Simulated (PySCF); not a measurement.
**Geometry relaxation of C$_{5}$H$_{13}$OPSi**

The run: geometry relaxation of C$_{5}$H$_{13}$OPSi. Method and program: PBE0-D3(BJ)/def2-SVP geometry optimisation, gas phase (PySCF 2.14.0).

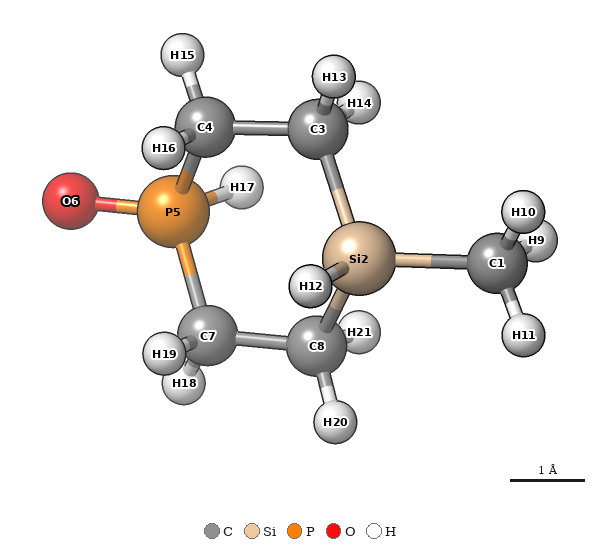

**Figure 1.** The starting structure (ball-and-stick view, seen at a tilt; atoms are numbered from 1 in the order of the input).

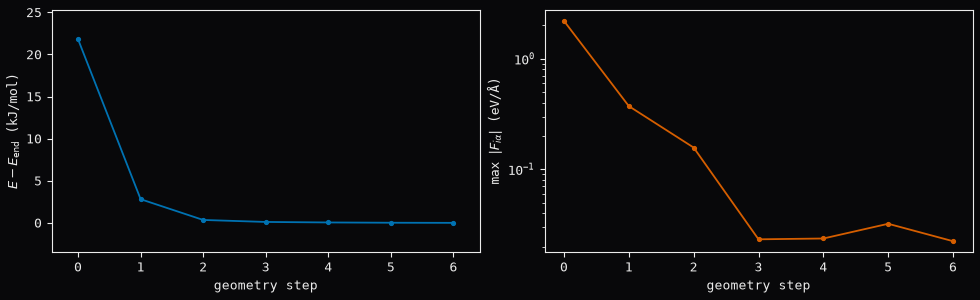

**Figure 2.** Progress of the relaxation, step by step (steps are counted from 0).

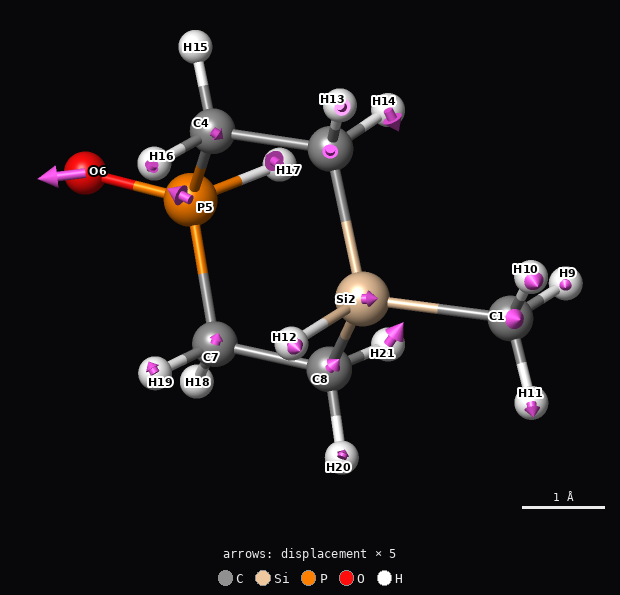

**Figure 3.** The starting structure with the displacements as pink arrows, magnified 5 times (ball-and-stick view, seen at a tilt). The two geometries are laid on each other by the best rigid fit. Over 6 geometry steps the energy falls by 21.8 kJ/mol. Largest force component: 2.2 eV/Å at the start, 0.022 eV/Å at the end. The largest move after the best rigid fit is that of O6, 0.12 Å. By element the largest moves are O 0.12 Å, P 0.07 Å, H 0.07 Å, C 0.06 Å, Si 0.04 Å. Among the contacts that change: C3–C4 1.568 → 1.532 Å, C4–H15 1.068 → 1.103 Å, Si2–H12 1.467 → 1.501 Å, P5–O6 1.464 → 1.495 Å. Among the angles that change: C4–P5–C7 109.5° → 105.6°, Si2–C1–H9 113.9° → 110.6°, H9–C1–H10 105.1° → 108.1°. (Atoms are counted from 1 in the order of the input.)

These pictures come from the run below.

Input file:
```
{"job": {"xc": "PBE0", "basis": "def2-SVP", "d3": "d3bj", "grid": 1, "shake": 0.01, "kind": "geom"}, "charge": 0, "multiplicity": 1}
C     -2.791860    -0.280100     0.523460
Si    -1.152120    -0.016880    -0.355020
C     -0.259260     1.493200     0.363580
C      1.202510     1.601830    -0.191860
P      2.175800     0.107150     0.116840
O      3.582200     0.264830    -0.256820
C      1.355620    -1.316250    -0.643240
C     -0.038840    -1.545840    -0.108780
H     -2.698570    -0.411790     1.605570
H     -3.449290     0.611570     0.394700
H     -3.346830    -1.112580     0.119030
H     -1.327310     0.205800    -1.794430
H     -0.810680     2.428710     0.152530
H     -0.196900     1.414410     1.466160
H      1.722580     2.429090     0.240130
H      1.162690     1.752890    -1.267030
H      1.986810    -0.100840     1.493710
H      1.997750    -2.167170    -0.475810
H      1.333240    -1.124590    -1.718220
H     -0.515200    -2.416010    -0.589990
H     -0.003480    -1.795150     0.948510
```

The first line tells a small driver script what to run in PySCF; the rest is the geometry in Å.

Launch command:
```bash
OMP_NUM_THREADS=1 python <driver script> task.json out
```

Output:
```
step   0  E = -903.51231961  max force = 0.042712
step   1  E = -903.51955352  max force = 0.007251
step   2  E = -903.52049254  max force = 0.003059
step   3  E = -903.52058256  max force = 0.000454
step   4  E = -903.52060552  max force = 0.000461
step   5  E = -903.52061812  max force = 0.000627
step   6  E = -903.52062345  max force = 0.000435
optimisation converged
```

Trajectory as extended XYZ (Å, eV, eV/Å), 7 frames, from step=0 to step=6:
```
21
Properties=species:S:1:pos:R:3:forces:R:3 step=0 energy=-24585.82250
C    -2.7919   -0.2801    0.5235   -0.2593   1.1744  -0.1362
Si   -1.1521   -0.0169   -0.3550   -0.1288  -0.2574   1.0899
C    -0.2593    1.4932    0.3636    0.8366   0.0871  -0.1338
C     1.2025    1.6018   -0.1919   -2.0579  -1.0540   0.1908
P     2.1758    0.1071    0.1168   -0.5436   0.1888   0.1320
O     3.5822    0.2648   -0.2568    2.1963   0.1338  -0.6780
C     1.3556   -1.3162   -0.6432   -0.5596   0.5119   0.0704
C    -0.0388   -1.5458   -0.1088   -0.6616   0.2854  -0.4390
H    -2.6986   -0.4118    1.6056    0.2395  -0.1500   0.1975
H    -3.4493    0.6116    0.3947    0.2795  -0.2592  -0.0345
H    -3.3468   -1.1126    0.1190   -0.3169  -0.6962  -0.2589
H    -1.3273    0.2058   -1.7944   -0.1155   0.0580  -0.5893
H    -0.8107    2.4287    0.1525    0.0084  -0.1524  -0.0070
H    -0.1969    1.4144    1.4662   -0.1867  -0.0641  -0.0888
H     1.7226    2.4291    0.2401    0.7299   0.8315   0.4561
H     1.1627    1.7529   -1.2670    0.1935   0.0801  -0.5820
H     1.9868   -0.1008    1.4937   -0.3947  -0.1747   0.5992
H     1.9977   -2.1672   -0.4758    0.6276  -0.5564   0.0692
H     1.3332   -1.1246   -1.7182    0.1404   0.0585  -0.3875
H    -0.5152   -2.4160   -0.5900    0.0012  -0.0007  -0.0856
H    -0.0035   -1.7952    0.9485   -0.0283  -0.0443   0.6153
21
Properties=species:S:1:pos:R:3:forces:R:3 step=1 energy=-24586.01935
C    -3.4579   -0.4117    0.3858    0.0329  -0.1626   0.2140
Si   -1.7504   -0.2369   -0.3664    0.2974   0.1112  -0.2900
C    -0.7743    1.2178    0.3562   -0.1017   0.0715   0.0040
C     0.6586    1.3307   -0.1785    0.1871   0.3729   0.1048
P     1.7351   -0.1106    0.1286   -0.3561  -0.0317   0.2115
O     3.1652    0.0412   -0.2811   -0.0942  -0.0281  -0.0189
C     0.8254   -1.5030   -0.6241    0.2442  -0.1604  -0.0877
C    -0.5998   -1.7219   -0.1136   -0.2074  -0.0973   0.1774
H    -3.3938   -0.5429    1.4787   -0.0387  -0.0039  -0.0217
H    -4.0590    0.4879    0.1903    0.0063   0.0697  -0.0221
H    -4.0099   -1.2732   -0.0267    0.0971   0.0402  -0.0009
H    -1.9117   -0.0181   -1.8472    0.0578   0.0003   0.0546
H    -1.3199    2.1573    0.1621    0.0400   0.0152   0.0252
H    -0.7614    1.1022    1.4554    0.0037   0.0062   0.0003
H     1.2011    2.1954    0.2644   -0.1731  -0.1946  -0.1491
H     0.6756    1.4880   -1.2719    0.0041   0.0016   0.0274
H     1.4887   -0.3436    1.5290    0.1060   0.0181  -0.0948
H     1.4708   -2.3886   -0.4623   -0.1282   0.0688  -0.0499
H     0.8439   -1.3087   -1.7111    0.0021  -0.0141   0.0045
H    -1.0396   -2.6043   -0.6037    0.0131  -0.1006  -0.0228
H    -0.5852   -1.9612    0.9677    0.0075   0.0174  -0.0660
21
Properties=species:S:1:pos:R:3:forces:R:3 step=2 energy=-24586.04490
C    -3.4236   -0.4135    0.3950   -0.0175  -0.0202   0.0829
Si   -1.7274   -0.2272   -0.3780    0.0536   0.0448  -0.0794
C    -0.7767    1.2386    0.3537   -0.1074   0.0093   0.0083
C     0.6523    1.3478   -0.1774    0.0848   0.0686   0.0277
P     1.7000   -0.1159    0.1357   -0.0065  -0.0107   0.0070
O     3.1297    0.0265   -0.2750    0.0334  -0.0022  -0.0246
C     0.8121   -1.5192   -0.6272    0.0817  -0.0132  -0.0148
C    -0.6123   -1.7353   -0.1172   -0.1573  -0.0630   0.0354
H    -3.3570   -0.5500    1.4864    0.0067   0.0009  -0.0155
H    -4.0286    0.4865    0.2031   -0.0079  -0.0048   0.0042
H    -3.9644   -1.2769   -0.0222    0.0095  -0.0013  -0.0125
H    -1.8793   -0.0070   -1.8561    0.0281   0.0044   0.0128
H    -1.3207    2.1787    0.1597   -0.0157  -0.0178  -0.0009
H    -0.7663    1.1227    1.4529   -0.0018  -0.0015  -0.0030
H     1.1942    2.2055    0.2597    0.0063  -0.0564  -0.0213
H     0.6728    1.5030   -1.2703    0.0072  -0.0210  -0.0018
H     1.4678   -0.3473    1.5333   -0.0077   0.0046  -0.0127
H     1.4511   -2.4046   -0.4660    0.0110   0.0384   0.0056
H     0.8336   -1.3256   -1.7141   -0.0026   0.0119   0.0069
H    -1.0549   -2.6195   -0.6072   -0.0083   0.0163   0.0043
H    -0.6008   -1.9714    0.9627    0.0103   0.0129  -0.0088
21
Properties=species:S:1:pos:R:3:forces:R:3 step=3 energy=-24586.04735
C    -3.4179   -0.4142    0.4011   -0.0063   0.0116   0.0101
Si   -1.7258   -0.2200   -0.3830   -0.0031   0.0182  -0.0136
C    -0.7774    1.2448    0.3504    0.0166   0.0001  -0.0057
C     0.6574    1.3486   -0.1776   -0.0233  -0.0051   0.0140
P     1.6980   -0.1203    0.1355   -0.0051  -0.0072  -0.0078
O     3.1278    0.0154   -0.2783    0.0125  -0.0006  -0.0126
C     0.8066   -1.5215   -0.6267   -0.0077  -0.0002   0.0064
C    -0.6226   -1.7344   -0.1187   -0.0226  -0.0228  -0.0014
H    -3.3435   -0.5553    1.4909    0.0156  -0.0013  -0.0017
H    -4.0296    0.4829    0.2164   -0.0107  -0.0109   0.0085
H    -3.9543   -1.2792   -0.0180   -0.0026  -0.0040  -0.0063
H    -1.8719    0.0018   -1.8603    0.0052   0.0028  -0.0005
H    -1.3221    2.1839    0.1550    0.0017  -0.0033  -0.0114
H    -0.7704    1.1286    1.4495    0.0025   0.0004  -0.0009
H     1.2060    2.2003    0.2577    0.0124   0.0072   0.0126
H     0.6816    1.4998   -1.2708   -0.0017  -0.0069  -0.0052
H     1.4653   -0.3493    1.5324   -0.0025  -0.0009   0.0073
H     1.4465   -2.4048   -0.4639    0.0133  -0.0012   0.0071
H     0.8302   -1.3267   -1.7131   -0.0030   0.0040  -0.0003
H    -1.0698   -2.6163   -0.6083    0.0030   0.0129  -0.0028
H    -0.6127   -1.9681    0.9613    0.0059   0.0072   0.0041
21
Properties=species:S:1:pos:R:3:forces:R:3 step=4 energy=-24586.04797
C    -3.4152   -0.4114    0.4064   -0.0001   0.0127  -0.0169
Si   -1.7263   -0.2134   -0.3856   -0.0183   0.0049   0.0087
C    -0.7740    1.2487    0.3476    0.0237  -0.0044   0.0035
C     0.6617    1.3469   -0.1783   -0.0175  -0.0150  -0.0025
P     1.6969   -0.1261    0.1339    0.0023  -0.0002  -0.0094
O     3.1264    0.0041   -0.2837   -0.0021  -0.0015  -0.0026
C     0.8008   -1.5246   -0.6267   -0.0206   0.0004   0.0063
C    -0.6302   -1.7325   -0.1198    0.0217   0.0003  -0.0041
H    -3.3308   -0.5571    1.4946    0.0100  -0.0027   0.0039
H    -4.0335    0.4827    0.2301   -0.0060  -0.0052   0.0082
H    -3.9499   -1.2776   -0.0131   -0.0010  -0.0011   0.0015
H    -1.8712    0.0097   -1.8626   -0.0030   0.0008  -0.0017
H    -1.3159    2.1888    0.1498    0.0034   0.0020  -0.0077
H    -0.7681    1.1334    1.4467   -0.0037   0.0030   0.0008
H     1.2148    2.1958    0.2569    0.0044   0.0109   0.0089
H     0.6870    1.4960   -1.2719    0.0028   0.0019  -0.0014
H     1.4651   -0.3534    1.5315    0.0023  -0.0016   0.0043
H     1.4401   -2.4082   -0.4625    0.0016  -0.0072   0.0022
H     0.8251   -1.3296   -1.7130    0.0022  -0.0012  -0.0015
H    -1.0807   -2.6122   -0.6095    0.0007   0.0015  -0.0036
H    -0.6207   -1.9641    0.9606   -0.0030   0.0020   0.0033
21
Properties=species:S:1:pos:R:3:forces:R:3 step=5 energy=-24586.04832
C    -3.4128   -0.4042    0.4146    0.0031   0.0062  -0.0199
Si   -1.7283   -0.2044   -0.3865   -0.0121  -0.0045   0.0134
C    -0.7674    1.2532    0.3448    0.0145  -0.0055   0.0039
C     0.6687    1.3430   -0.1809   -0.0040  -0.0151  -0.0072
P     1.6966   -0.1356    0.1294    0.0045   0.0026  -0.0014
O     3.1255   -0.0133   -0.2933   -0.0103  -0.0012   0.0017
C     0.7922   -1.5301   -0.6280   -0.0143   0.0010   0.0035
C    -0.6398   -1.7295   -0.1209    0.0322   0.0159  -0.0066
H    -3.3155   -0.5558    1.5010   -0.0003  -0.0020   0.0052
H    -4.0378    0.4872    0.2496    0.0016   0.0022   0.0053
H    -3.9474   -1.2711   -0.0041    0.0007   0.0013   0.0060
H    -1.8748    0.0199   -1.8631   -0.0072  -0.0007  -0.0007
H    -1.3043    2.1955    0.1441    0.0038   0.0035  -0.0022
H    -0.7629    1.1396    1.4441   -0.0033   0.0052   0.0005
H     1.2272    2.1888    0.2544   -0.0034   0.0034   0.0010
H     0.6948    1.4910   -1.2747    0.0026   0.0079   0.0019
H     1.4677   -0.3606    1.5281    0.0051  -0.0014  -0.0011
H     1.4282   -2.4160   -0.4625   -0.0072  -0.0056  -0.0019
H     0.8174   -1.3359   -1.7145    0.0035  -0.0053  -0.0019
H    -1.0950   -2.6068   -0.6101   -0.0025  -0.0050  -0.0002
H    -0.6308   -1.9590    0.9600   -0.0071  -0.0032   0.0005
21
Properties=species:S:1:pos:R:3:forces:R:3 step=6 energy=-24586.04846
C    -3.4104   -0.3910    0.4272    0.0050  -0.0034  -0.0082
Si   -1.7312   -0.1938   -0.3850    0.0010  -0.0096   0.0107
C    -0.7573    1.2576    0.3420   -0.0026  -0.0028   0.0013
C     0.6784    1.3362   -0.1856    0.0085  -0.0101  -0.0067
P     1.6972   -0.1494    0.1213    0.0037   0.0032   0.0018
O     3.1247   -0.0372   -0.3086   -0.0114  -0.0010   0.0030
C     0.7807   -1.5382   -0.6314   -0.0018   0.0005   0.0005
C    -0.6515   -1.7260   -0.1219    0.0224   0.0211  -0.0074
H    -3.3001   -0.5489    1.5116   -0.0086   0.0005   0.0037
H    -4.0392    0.4996    0.2744    0.0073   0.0087   0.0004
H    -3.9479   -1.2572    0.0105    0.0004   0.0037   0.0060
H    -1.8830    0.0315   -1.8610   -0.0083  -0.0011   0.0010
H    -1.2870    2.2035    0.1388    0.0029   0.0030   0.0029
H    -0.7529    1.1470    1.4416   -0.0010   0.0049   0.0008
H     1.2434    2.1782    0.2493   -0.0054  -0.0035  -0.0046
H     0.7041    1.4844   -1.2795    0.0019   0.0085   0.0029
H     1.4736   -0.3718    1.5215    0.0047  -0.0010  -0.0048
H     1.4106   -2.4285   -0.4651   -0.0100  -0.0026  -0.0036
H     0.8061   -1.3461   -1.7183    0.0023  -0.0059  -0.0013
H    -1.1140   -2.6003   -0.6096   -0.0042  -0.0068   0.0029
H    -0.6427   -1.9538    0.9594   -0.0067  -0.0064  -0.0013
```

Results in brief:

- outcome: converged
- total energy: −903.520623 hartree
- dipole moment: 4.76 D
- point group: Cs
- hardware: 1 CPU thread, shared host
- wall time: 3.7 min
- peak memory: 0.85 GiB

Hardware: one thread of Arm Neoverse N1. The machine was shared with other jobs.
